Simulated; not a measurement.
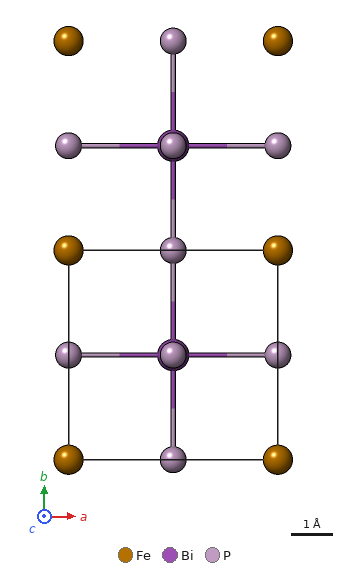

This is the input geometry for a relaxation of solid FeBiP₃ (a generated structure, set up in Pm-3m). The picture is a ball-and-stick view of the cell of the calculation, repeated 1 × 2 × 1 with one cell outlined, seen along the c axis.

These are results of an electronic-structure code, DFT PBE, scalar-relativistic, plane waves, PAW, not measurements.

Input file:
```yaml
crystal:
  lattice:
    - [5.1460314138, 0.0, 0.0]
    - [0.0, 5.1460314138, 0.0]
    - [0.0, 0.0, 5.1460314138]
  atoms:
    - { symbol: Fe, position: [0.0, 0.0, 0.0], spin: 3.98 }
    - { symbol: Bi, position: [0.5, 0.5, 0.5] }
    - { symbol: P, position: [0.0, 0.5, 0.5] }
    - { symbol: P, position: [0.5, 0.0, 0.5] }
    - { symbol: P, position: [0.5, 0.5, 0.0] }
basis:
  ecutwfc: 420
kpoints:
  mp_grid: { grid: [8, 8, 8] }
hamiltonian:
  xc: pbe
scf:
  occupations: { method: gaussian, width: 0.1 }
output:
  forces: true
  stress: true
  eigenvalues: true
  populations: true
magnetization:
  spin_polarized: true
relax:
  adjacent_minimum: "off"
  f_tol: 0.01
  max_steps: 80
  cell: { stress_tol: 0.05 }
```

Command:
```bash
dft run input.yaml --threads 1 --pin off --max-ram 2048MiB --backend cpu --events-out ev --progress --plain --runs-dir out
```

**Predict the outcome.**

No atom moves by more than 0.005 Å relative to the cell. The drawn cell changes as follows: a = b = c 5.146 → 5.184 Å (+0.7 %); the volume changes by +2.2 %. Near-neighbour distances that change, for instance: Bi2–P3 2.573 → 2.592 Å. The space group stays Pm-3m (No. 221). Over 1 accepted move (2 points after the start) the energy falls by 2.0 meV per atom. All forces vanish by symmetry, so only the cell relaxes. Pressure: 1.02 GPa at the start and 0.04 GPa at the end. At 1 point the geometry stayed and the basis and grid were re-selected for the new cell (energy shift of 0.1 meV per atom at most each time).

Final geometry:

```
Fe Bi P
1.0
     5.18407    0.00000    0.00000
     0.00000    5.18407    0.00000
     0.00000    0.00000    5.18407
Fe Bi P
1 1 3
Direct
  0.00000 0.00000 0.00000
  0.50000 0.50000 0.50000
  0.00000 0.50000 0.50000
  0.50000 0.00000 0.50000
  0.50000 0.50000 0.00000
```

Cost: the PBE cell relaxation behind this (5 atoms in its input) took 89 s of wall time on one thread of Arm Neoverse V1, with a peak memory of 0.56 GiB. The host was shared, and the program was a development build.
